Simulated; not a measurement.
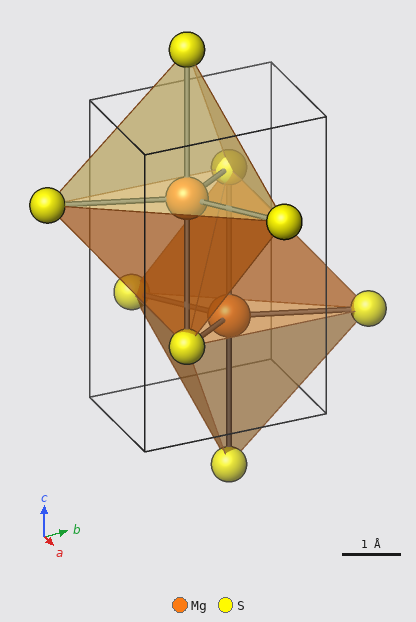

The structure as given in the input (polyhedral view of the cell of the calculation, seen slightly off an axis; polyhedra are completed across the faces of the cell).

Run report: MgS, single-point calculation

The run: single-point calculation of MgS (P6₃/mmc, 4 atoms in the cell). Method and program: DFT, r2SCAN, plane waves, PAW.

The structure was built on a prototype by a generator. The geometry comes from this level: r2SCAN.

**The input**
```yaml
crystal:
  lattice:
    - [4.295541588, 0.0, 0.0]
    - [-2.147770794, 3.7200481382, 0.0]
    - [0.0, 0.0, 5.2850910748]
  atoms:
    - { symbol: Mg, position: [0.3333333333, 0.6666666667, 0.25] }
    - { symbol: Mg, position: [0.6666666667, 0.3333333333, 0.75] }
    - { symbol: S, position: [0.6666666667, 0.3333333333, 0.25] }
    - { symbol: S, position: [0.3333333333, 0.6666666667, 0.75] }
kpoints:
  mp_grid: { grid: [6, 6, 4] }
hamiltonian:
  xc: r2scan
scf:
  occupations: { method: fixed }
output:
  optics:
    e_range: [0.5, 20]
    de: 0.2
    sigma: -0.1
    scissors: 0
    scheme: fermi_dirac
    bands: scf
```

Launch command:
```bash
dft run input.yaml --threads 4 --pin off --max-ram 3686MiB --backend cpu --events-out ev --progress --plain --runs-dir out
```

**Log**
```
Error: invalid value for `output.optics.sigma`: must be finite and > 0; got -0.1 eV
```

**What the run reported**

| quantity | value |
| --- | --- |
| outcome | refused by the program |
| space group (tolerance 0.01 Å) | P6₃/mmc (194) |
| hardware | 4 threads of Arm Neoverse V1, 24 GiB of memory available, shared host |

Some settings of this run were drawn to be unusual or wrong. The program refused the input: “invalid value for `output.optics.sigma`: must be finite and > 0; got -0.1 eV”

Cost: the run behind this (4 atoms in its input) lasted 0.09 s of wall time on 4 threads of Arm Neoverse V1. The machine was shared with other jobs. The program was a development build.
